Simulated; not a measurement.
**Molecular dynamics of InH5O3 (part 3 of 5)**

InH5O3; RKS r2SCAN/def2-SVP. It belongs to a series of runs on one base structure; here: dynamics from the highest image of the converged band.

Geometry of the input (Å):
```
In 0.0525  -0.8185  -1.6458
H  -0.4828  -0.7528  0.7526
O  0.1437  1.6278  -0.7597
O  -1.4354  -0.7692  0.3909
H  -0.0866  1.2003  0.0835
O  1.0329  -0.6286  0.3207
H  1.1116  1.6023  -0.6818
H  -1.9857  -0.1606  0.9000
H  1.6498  -1.3006  0.6397
```

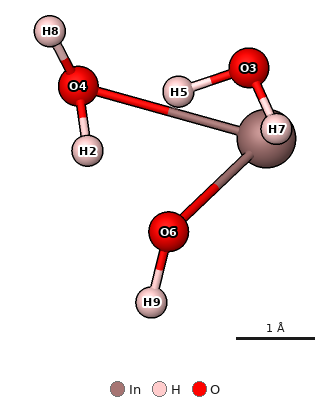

*The geometry at step 44 of the log (ball-and-stick view, seen at a tilt; atoms are numbered from 1 in the order of the input).*

Trajectory as extended XYZ, continued
```
9
Properties=species:S:1:pos:R:3:forces:R:3 step=10 time_fs=5.0 energy=-11391.93096 temperature=81.8
In    0.0514   -0.8204   -1.6479    0.0447   0.0189   0.0677
H    -0.4832   -0.7209    0.7590   -0.0002  -0.0817  -0.0344
O     0.1518    1.6273   -0.7494    0.4876   0.3004  -0.4435
O    -1.4350   -0.7745    0.3956    0.3265  -0.2881  -0.2678
H    -0.0979    1.1849    0.0709    0.1025  -0.1383   0.3470
O     1.0326   -0.6154    0.3233   -0.2625   0.2638  -0.1733
H     1.1301    1.6506   -0.6602   -0.6341  -0.1326   0.0698
H    -1.9910   -0.1416    0.8469   -0.3159   0.3498   0.2732
H     1.6372   -1.2902    0.6362    0.2514  -0.2922   0.1614
9
Properties=species:S:1:pos:R:3:forces:R:3 step=12 time_fs=6.0 energy=-11391.89222 temperature=40.4
In    0.0512   -0.8208   -1.6483    0.0450   0.0216   0.0818
H    -0.4807   -0.7160    0.7613   -0.0954  -0.1014  -0.0982
O     0.1526    1.6272   -0.7473    1.0376   0.5549  -0.8210
O    -1.4356   -0.7749    0.3968    1.0015  -0.9080  -0.6574
H    -0.0938    1.1853    0.0633   -0.0321  -0.3658   0.7779
O     1.0328   -0.6131    0.3240   -0.6379   0.6708  -0.3650
H     1.1397    1.6576   -0.6524   -1.0579  -0.1567   0.0151
H    -1.9838   -0.1468    0.8299   -0.8822   0.9894   0.7077
H     1.6291   -1.2824    0.6333    0.6215  -0.7049   0.3591
9
Properties=species:S:1:pos:R:3:forces:R:3 step=15 time_fs=7.5 energy=-11391.90607 temperature=55.1
In    0.0509   -0.8213   -1.6489    0.0463   0.0260   0.0946
H    -0.4786   -0.7104    0.7630   -0.1504  -0.1055  -0.1204
O     0.1550    1.6277   -0.7450    0.7904   0.4930  -0.6854
O    -1.4354   -0.7766    0.3980    0.9038  -0.7545  -0.5237
H    -0.0883    1.1795    0.0657   -0.0403  -0.3129   0.6710
O     1.0326   -0.6090    0.3245   -0.5220   0.5384  -0.3032
H     1.1355    1.6653   -0.6405   -0.8066  -0.1440  -0.0195
H    -1.9885   -0.1370    0.8167   -0.7241   0.8348   0.5819
H     1.6278   -1.2830    0.6352    0.5029  -0.5754   0.3048
9
Properties=species:S:1:pos:R:3:forces:R:3 step=17 time_fs=8.5 energy=-11391.93641 temperature=87.5
In    0.0507   -0.8217   -1.6493    0.0492   0.0298   0.0984
H    -0.4790   -0.7080    0.7627   -0.1188  -0.0908  -0.0841
O     0.1572    1.6283   -0.7441    0.0006   0.1817  -0.2084
O    -1.4346   -0.7783    0.3983    0.1993  -0.0394  -0.0840
H    -0.0851    1.1717    0.0756    0.0655  -0.0444   0.1679
O     1.0319   -0.6058    0.3246   -0.0750   0.0385  -0.0718
H     1.1227    1.6687   -0.6328   -0.1201  -0.0993  -0.0001
H    -2.0007   -0.1201    0.8152   -0.0593   0.0986   0.1070
H     1.6332   -1.2906    0.6403    0.0586  -0.0747   0.0750
9
Properties=species:S:1:pos:R:3:forces:R:3 step=20 time_fs=10.0 energy=-11391.89794 temperature=46.3
In    0.0504   -0.8222   -1.6499    0.0562   0.0374   0.1029
H    -0.4815   -0.7059    0.7610   -0.0135  -0.0573   0.0014
O     0.1603    1.6295   -0.7427   -1.2472  -0.2868   0.4458
O    -1.4333   -0.7807    0.3988   -0.7737   0.8626   0.4005
H    -0.0788    1.1602    0.0917    0.1970   0.3388  -0.5482
O     1.0310   -0.6012    0.3248    0.5190  -0.6317   0.2353
H     1.1039    1.6721   -0.6211    1.0029  -0.0145   0.0516
H    -2.0182   -0.0951    0.8137    0.7873  -0.8459  -0.4545
H     1.6410   -1.3018    0.6485   -0.5280   0.5974  -0.2347
9
Properties=species:S:1:pos:R:3:forces:R:3 step=22 time_fs=11.0 energy=-11391.87875 temperature=25.7
In    0.0503   -0.8226   -1.6502    0.0614   0.0433   0.1088
H    -0.4834   -0.7052    0.7597    0.0533  -0.0375   0.0454
O     0.1616    1.6301   -0.7416   -1.4063  -0.4007   0.6277
O    -1.4329   -0.7818    0.3994   -1.0110   1.0139   0.4415
H    -0.0725    1.1560    0.0970    0.1919   0.4215  -0.7107
O     1.0308   -0.5984    0.3250    0.6260  -0.7568   0.2882
H     1.1017    1.6741   -0.6128    1.1694   0.0143   0.0272
H    -2.0216   -0.0873    0.8079    0.9445  -1.0193  -0.5365
H     1.6408   -1.3031    0.6516   -0.6291   0.7214  -0.2917
9
Properties=species:S:1:pos:R:3:forces:R:3 step=24 time_fs=12.0 energy=-11391.90469 temperature=53.4
In    0.0501   -0.8229   -1.6506    0.0659   0.0490   0.1181
H    -0.4849   -0.7049    0.7588    0.0891  -0.0256   0.0607
O     0.1620    1.6305   -0.7400   -0.8334  -0.3022   0.5755
O    -1.4331   -0.7823    0.4003   -0.8380   0.7501   0.2592
H    -0.0644    1.1557    0.0956    0.1032   0.3290  -0.5566
O     1.0309   -0.5962    0.3254    0.4557  -0.5687   0.1939
H     1.1102    1.6762   -0.6042    0.6839   0.0051  -0.0774
H    -2.0162   -0.0889    0.7972    0.7266  -0.7655  -0.3721
H     1.6346   -1.2977    0.6521   -0.4530   0.5287  -0.2013
9
Properties=species:S:1:pos:R:3:forces:R:3 step=27 time_fs=13.5 energy=-11391.92424 temperature=74.2
In    0.0498   -0.8235   -1.6511    0.0703   0.0559   0.1352
H    -0.4855   -0.7049    0.7586    0.0745  -0.0234   0.0315
O     0.1619    1.6308   -0.7371    0.5483   0.1271   0.1095
O    -1.4342   -0.7823    0.4018    0.0755  -0.3021  -0.3256
H    -0.0508    1.1603    0.0850   -0.1293  -0.0580   0.1171
O     1.0315   -0.5933    0.3262   -0.1766   0.1466  -0.1524
H     1.1327    1.6794   -0.5933   -0.4717  -0.0420  -0.2855
H    -1.9969   -0.1029    0.7758   -0.1762   0.2937   0.2288
H     1.6187   -1.2816    0.6498    0.1851  -0.1977   0.1413
9
Properties=species:S:1:pos:R:3:forces:R:3 step=29 time_fs=14.5 energy=-11391.88687 temperature=34.2
In    0.0497   -0.8238   -1.6514    0.0712   0.0590   0.1455
H    -0.4850   -0.7052    0.7588    0.0401  -0.0251  -0.0014
O     0.1621    1.6310   -0.7351    1.1653   0.4103  -0.2610
O    -1.4350   -0.7824    0.4026    0.7256  -1.0328  -0.6961
H    -0.0430    1.1633    0.0784   -0.2690  -0.3233   0.5766
O     1.0318   -0.5914    0.3267   -0.5705   0.5958  -0.3704
H     1.1437    1.6811   -0.5891   -0.9523  -0.0619  -0.3742
H    -1.9848   -0.1103    0.7633   -0.7910   1.0327   0.6213
H     1.6094   -1.2721    0.6495    0.5806  -0.6547   0.3596
9
Properties=species:S:1:pos:R:3:forces:R:3 step=32 time_fs=16.0 energy=-11391.88912 temperature=36.6
In    0.0495   -0.8243   -1.6519    0.0698   0.0625   0.1556
H    -0.4837   -0.7060    0.7591    0.0015  -0.0171  -0.0285
O     0.1637    1.6319   -0.7323    1.0885   0.4508  -0.3519
O    -1.4353   -0.7837    0.4030    0.7248  -1.0090  -0.6489
H    -0.0362    1.1619    0.0790   -0.2955  -0.3762   0.6607
O     1.0316   -0.5878    0.3270   -0.5434   0.5558  -0.3523
H     1.1434    1.6825   -0.5895   -0.8476  -0.0478  -0.3702
H    -1.9809   -0.1027    0.7558   -0.7541   1.0054   0.5891
H     1.6058   -1.2697    0.6555    0.5560  -0.6244   0.3464
9
Properties=species:S:1:pos:R:3:forces:R:3 step=34 time_fs=17.0 energy=-11391.92507 temperature=75.1
In    0.0493   -0.8246   -1.6522    0.0678   0.0652   0.1586
H    -0.4827   -0.7068    0.7590   -0.0056  -0.0049  -0.0267
O     0.1657    1.6328   -0.7307    0.3834   0.1907  -0.0491
O    -1.4350   -0.7854    0.4028    0.0995  -0.2558  -0.2563
H    -0.0351    1.1564    0.0872   -0.1777  -0.1474   0.2629
O     1.0311   -0.5850    0.3269   -0.1364   0.0724  -0.1124
H     1.1328    1.6829   -0.5942   -0.2547  -0.0125  -0.2801
H    -1.9875   -0.0855    0.7579   -0.1275   0.2388   0.1910
H     1.6101   -1.2757    0.6636    0.1512  -0.1464   0.1120
9
Properties=species:S:1:pos:R:3:forces:R:3 step=37 time_fs=18.5 energy=-11391.89990 temperature=48.3
In    0.0491   -0.8251   -1.6526    0.0651   0.0704   0.1612
H    -0.4813   -0.7080    0.7584   -0.0084   0.0091  -0.0195
O     0.1688    1.6343   -0.7284   -0.9900  -0.2762   0.4676
O    -1.4345   -0.7881    0.4022   -0.7561   0.8096   0.2726
H    -0.0362    1.1466    0.1027    0.0653   0.2730  -0.4494
O     1.0302   -0.5807    0.3266    0.4645  -0.6486   0.2566
H     1.1150    1.6833   -0.6059    0.8859   0.0414  -0.0940
H    -1.9978   -0.0578    0.7634    0.7216  -0.8443  -0.3468
H     1.6180   -1.2857    0.6771   -0.4479   0.5656  -0.2483
9
Properties=species:S:1:pos:R:3:forces:R:3 step=39 time_fs=19.5 energy=-11391.87634 temperature=23.1
In    0.0490   -0.8254   -1.6529    0.0645   0.0745   0.1647
H    -0.4805   -0.7088    0.7577   -0.0194   0.0080  -0.0279
O     0.1703    1.6351   -0.7264   -1.4119  -0.4157   0.6167
O    -1.4347   -0.7893    0.4020   -0.9243   1.0644   0.3994
H    -0.0365    1.1427    0.1086    0.1858   0.4174  -0.6787
O     1.0299   -0.5784    0.3267    0.6047  -0.8258   0.3534
H     1.1120    1.6840   -0.6151    1.1915   0.0413  -0.0193
H    -1.9972   -0.0480    0.7636    0.8969  -1.0982  -0.4670
H     1.6187   -1.2866    0.6836   -0.5877   0.7341  -0.3415
9
Properties=species:S:1:pos:R:3:forces:R:3 step=41 time_fs=20.5 energy=-11391.89857 temperature=46.9
In    0.0489   -0.8258   -1.6531    0.0651   0.0784   0.1711
H    -0.4799   -0.7094    0.7568   -0.0388  -0.0026  -0.0497
O     0.1709    1.6357   -0.7242   -1.0924  -0.3368   0.5301
O    -1.4354   -0.7900    0.4020   -0.7225   0.8768   0.3199
H    -0.0351    1.1427    0.1083    0.2351   0.3862  -0.6024
O     1.0300   -0.5765    0.3269    0.4778  -0.6877   0.2864
H     1.1199    1.6851   -0.6245    0.8230  -0.0015  -0.0124
H    -1.9882   -0.0483    0.7595    0.7132  -0.8973  -0.3688
H     1.6140   -1.2807    0.6870   -0.4603   0.5845  -0.2742
9
Properties=species:S:1:pos:R:3:forces:R:3 step=44 time_fs=22.0 energy=-11391.93211 temperature=82.8
In    0.0487   -0.8262   -1.6535    0.0682   0.0823   0.1837
H    -0.4797   -0.7105    0.7544   -0.0610  -0.0293  -0.0892
O     0.1708    1.6362   -0.7203    0.1596   0.1136  -0.0619
O    -1.4372   -0.7901    0.4024    0.1305  -0.1433  -0.1400
H    -0.0288    1.1488    0.0983    0.1718   0.0388   0.0191
O     1.0306   -0.5743    0.3275   -0.1052  -0.0111  -0.0720
H     1.1439    1.6865   -0.6390   -0.3695  -0.0984  -0.0427
H    -1.9637   -0.0628    0.7477   -0.1175   0.1578   0.1262
H     1.5999   -1.2628    0.6879    0.1231  -0.1103   0.0769
9
Properties=species:S:1:pos:R:3:forces:R:3 step=46 time_fs=23.0 energy=-11391.90015 temperature=48.6
In    0.0486   -0.8265   -1.6537    0.0707   0.0834   0.1906
H    -0.4802   -0.7116    0.7518   -0.0506  -0.0448  -0.0994
O     0.1708    1.6367   -0.7176    0.8309   0.4598  -0.5849
O    -1.4384   -0.7901    0.4026    0.7277  -0.9401  -0.5034
H    -0.0225    1.1539    0.0909    0.0889  -0.2624   0.5401
O     1.0309   -0.5729    0.3279   -0.5131   0.4683  -0.3374
H     1.1573    1.6864   -0.6491   -0.9583  -0.1408  -0.0394
H    -1.9476   -0.0721    0.7407   -0.7275   0.9751   0.5006
H     1.5911   -1.2511    0.6888    0.5313  -0.5986   0.3331
9
Properties=species:S:1:pos:R:3:forces:R:3 step=49 time_fs=24.5 energy=-11391.89089 temperature=38.8
In    0.0484   -0.8269   -1.6540    0.0722   0.0844   0.1936
H    -0.4818   -0.7139    0.7462    0.0177  -0.0469  -0.0646
O     0.1716    1.6378   -0.7144    0.9061   0.6207  -0.8978
O    -1.4393   -0.7913    0.4022    0.7394  -1.0712  -0.5729
H    -0.0115    1.1564    0.0903    0.0603  -0.4262   0.8144
O     1.0309   -0.5703    0.3280   -0.5743   0.5401  -0.3923
H     1.1600    1.6837   -0.6648   -0.9966  -0.1357  -0.0009
H    -1.9367   -0.0680    0.7392   -0.8207   1.1091   0.5464
H     1.5877   -1.2447    0.6964    0.5958  -0.6745   0.3741
9
Properties=species:S:1:pos:R:3:forces:R:3 step=51 time_fs=25.5 energy=-11391.92976 temperature=80.4
In    0.0483   -0.8272   -1.6541    0.0697   0.0861   0.1899
H    -0.4828   -0.7161    0.7416    0.0801  -0.0329  -0.0153
O     0.1729    1.6391   -0.7129    0.2855   0.3897  -0.5996
O    -1.4393   -0.7930    0.4016    0.1314  -0.3354  -0.2533
H    -0.0034    1.1532    0.0992    0.1396  -0.2390   0.4867
O     1.0304   -0.5682    0.3279   -0.2084   0.1077  -0.1560
H     1.1499    1.6802   -0.6754   -0.4427  -0.0919   0.0257
H    -1.9393   -0.0521    0.7448   -0.2889   0.3548   0.1896
H     1.5925   -1.2484    0.7059    0.2336  -0.2390   0.1323
9
Properties=species:S:1:pos:R:3:forces:R:3 step=54 time_fs=27.0 energy=-11391.91688 temperature=66.8
In    0.0482   -0.8276   -1.6544    0.0595   0.0920   0.1798
H    -0.4827   -0.7198    0.7347    0.1332  -0.0071   0.0503
O     0.1749    1.6413   -0.7112   -1.0527  -0.1397   0.1641
O    -1.4394   -0.7956    0.4004   -0.7495   0.8159   0.2508
H     0.0116    1.1451    0.1196    0.2856   0.2031  -0.2892
O     1.0295   -0.5650    0.3275    0.4043  -0.6148   0.2645
H     1.1295    1.6736   -0.6908    0.7742  -0.0097   0.0305
H    -1.9464   -0.0247    0.7553    0.5219  -0.8326  -0.3634
H     1.6025   -1.2566    0.7216   -0.3765   0.4929  -0.2873
9
Properties=species:S:1:pos:R:3:forces:R:3 step=56 time_fs=28.0 energy=-11391.88926 temperature=37.3
In    0.0481   -0.8279   -1.6545    0.0487   0.0980   0.1744
H    -0.4811   -0.7225    0.7305    0.1106   0.0017   0.0624
O     0.1756    1.6427   -0.7101   -1.5016  -0.3648   0.5226
O    -1.4399   -0.7968    0.3997   -0.9411   1.1293   0.3982
H     0.0247    1.1415    0.1308    0.3223   0.3875  -0.6241
O     1.0292   -0.5632    0.3274    0.5807  -0.8225   0.3991
H     1.1234    1.6690   -0.7007    1.2012   0.0245   0.0017
H    -1.9461   -0.0146    0.7588    0.7332  -1.1596  -0.5179
H     1.6055   -1.2572    0.7292   -0.5540   0.7059  -0.4165
9
Properties=species:S:1:pos:R:3:forces:R:3 step=59 time_fs=29.5 energy=-11391.92566 temperature=76.4
In    0.0480   -0.8282   -1.6547    0.0296   0.1079   0.1728
H    -0.4770   -0.7264    0.7254   -0.0039  -0.0035   0.0277
O     0.1750    1.6444   -0.7077   -0.7955  -0.3462   0.5263
O    -1.4417   -0.7974    0.3992   -0.5361   0.7334   0.2579
H     0.0502    1.1430    0.1366    0.2503   0.3421  -0.5772
O     1.0294   -0.5615    0.3277    0.3586  -0.5652   0.2672
H     1.1343    1.6625   -0.7156    0.5798   0.0402  -0.0537
H    -1.9330   -0.0195    0.7550    0.4534  -0.7585  -0.3462
H     1.6005   -1.2459    0.7334   -0.3362   0.4499  -0.2749
9
Properties=species:S:1:pos:R:3:forces:R:3 step=61 time_fs=30.5 energy=-11391.94881 temperature=101.2
In    0.0479   -0.8285   -1.6548    0.0173   0.1130   0.1755
H    -0.4741   -0.7290    0.7223   -0.0962  -0.0133  -0.0109
O     0.1739    1.6453   -0.7058    0.1476  -0.1407   0.1809
O    -1.4434   -0.7973    0.3991    0.0852  -0.0420  -0.0589
H     0.0702    1.1481    0.1335    0.1426   0.1170  -0.2105
O     1.0298   -0.5608    0.3281   -0.0489  -0.0929  -0.0099
H     1.1496    1.6586   -0.7261   -0.2528   0.0521  -0.0755
H    -1.9185   -0.0325    0.7481   -0.0621   0.0312   0.0034
H     1.5929   -1.2327    0.7327    0.0672  -0.0244   0.0058
9
Properties=species:S:1:pos:R:3:forces:R:3 step=63 time_fs=31.5 energy=-11391.92462 temperature=75.4
In    0.0478   -0.8287   -1.6549    0.0069   0.1164   0.1789
H    -0.4721   -0.7318    0.7191   -0.1641  -0.0196  -0.0379
O     0.1730    1.6461   -0.7037    0.9095   0.1162  -0.2836
O    -1.4449   -0.7971    0.3989    0.7238  -0.9171  -0.4282
H     0.0916    1.1543    0.1284    0.0278  -0.1739   0.2704
O     1.0301   -0.5601    0.3285   -0.4769   0.4012  -0.3115
H     1.1626    1.6552   -0.7374   -0.8978   0.0780  -0.0907
H    -1.9045   -0.0450    0.7412   -0.6207   0.9181   0.3956
H     1.5859   -1.2197    0.7321    0.4916  -0.5192   0.3070
9
Properties=species:S:1:pos:R:3:forces:R:3 step=66 time_fs=33.0 energy=-11391.90528 temperature=54.9
In    0.0477   -0.8290   -1.6550   -0.0048   0.1195   0.1822
H    -0.4721   -0.7363    0.7137   -0.1744  -0.0077  -0.0232
O     0.1726    1.6475   -0.7010    1.1938   0.2997  -0.6488
O    -1.4465   -0.7980    0.3981    0.9141  -1.2435  -0.5692
H     0.1240    1.1599    0.1266   -0.0834  -0.4306   0.6815
O     1.0301   -0.5587    0.3288   -0.6290   0.5752  -0.4261
H     1.1656    1.6517   -0.7560   -1.0614   0.1377  -0.1359
H    -1.8953   -0.0465    0.7385   -0.7984   1.2359   0.5249
H     1.5847   -1.2100    0.7370    0.6435  -0.6860   0.4146
9
Properties=species:S:1:pos:R:3:forces:R:3 step=68 time_fs=34.0 energy=-11391.94264 temperature=94.9
In    0.0476   -0.8292   -1.6550   -0.0103   0.1222   0.1823
H    -0.4742   -0.7393    0.7099   -0.1173   0.0149   0.0253
O     0.1732    1.6486   -0.6996    0.7711   0.1610  -0.4164
O    -1.4468   -0.7995    0.3971    0.3965  -0.5586  -0.2822
H     0.1447    1.1589    0.1330   -0.1042  -0.3441   0.5078
O     1.0296   -0.5573    0.3286   -0.3010   0.2041  -0.1923
H     1.1551    1.6509   -0.7699   -0.6050   0.1795  -0.1975
H    -1.8985   -0.0330    0.7428   -0.3493   0.5249   0.1977
H     1.5914   -1.2115    0.7451    0.3195  -0.3040   0.1751
9
Properties=species:S:1:pos:R:3:forces:R:3 step=71 time_fs=35.5 energy=-11391.94465 temperature=97.3
In    0.0475   -0.8295   -1.6550   -0.0160   0.1301   0.1822
H    -0.4792   -0.7436    0.7047    0.0158   0.0517   0.1177
O     0.1748    1.6504   -0.6979   -0.3722  -0.2679   0.3841
O    -1.4470   -0.8022    0.3954   -0.5393   0.6661   0.2149
H     0.1740    1.1520    0.1501   -0.0862   0.0221  -0.1709
O     1.0286   -0.5551    0.3283    0.3375  -0.5029   0.2729
H     1.1310    1.6530   -0.7947    0.5457   0.2240  -0.3291
H    -1.9078   -0.0064    0.7514    0.4284  -0.7464  -0.3767
H     1.6057   -1.2176    0.7593   -0.3136   0.4233  -0.2952
9
Properties=species:S:1:pos:R:3:forces:R:3 step=73 time_fs=36.5 energy=-11391.91733 temperature=68.2
In    0.0475   -0.8297   -1.6550   -0.0185   0.1379   0.1855
H    -0.4825   -0.7459    0.7025    0.0891   0.0639   0.1600
O     0.1757    1.6515   -0.6966   -0.9068  -0.4997   0.8307
O    -1.4475   -0.8036    0.3945   -0.8635   1.0537   0.3609
H     0.1924    1.1471    0.1605   -0.0531   0.2316  -0.5663
O     1.0282   -0.5539    0.3282    0.5588  -0.7394   0.4378
H     1.1197    1.6571   -0.8149    1.0621   0.2343  -0.3895
H    -1.9100    0.0043    0.7535    0.6667  -1.1518  -0.5591
H     1.6125   -1.2177    0.7659   -0.5348   0.6694  -0.4600
9
Properties=species:S:1:pos:R:3:forces:R:3 step=76 time_fs=38.0 energy=-11391.94726 temperature=100.6
In    0.0473   -0.8299   -1.6550   -0.0210   0.1501   0.2002
H    -0.4858   -0.7483    0.7021    0.1121   0.0511   0.1574
O     0.1761    1.6524   -0.6936   -0.5554  -0.5582   0.8733
O    -1.4491   -0.8046    0.3933   -0.6869   0.7548   0.2296
H     0.2193    1.1440    0.1656    0.0213   0.3008  -0.7253
O     1.0281   -0.5530    0.3285    0.3970  -0.5572   0.3254
H     1.1210    1.6673   -0.8521    0.6466   0.2137  -0.2871
H    -1.9017    0.0003    0.7468    0.4656  -0.8419  -0.4290
H     1.6133   -1.2061    0.7678   -0.3793   0.4868  -0.3444
```

The r2SCAN/def2-SVP dynamics run behind this (9 atoms in its input) took 10 min (wall time) on 2 threads of Arm Neoverse V1, with a peak memory of 0.16 GiB. The command was `dft run input.yaml --threads 2 --pin off --max-ram 3072MiB --backend cpu --events-out ev --progress --plain --runs-dir out`. The host was shared, so the time is rough. The program was a development build.
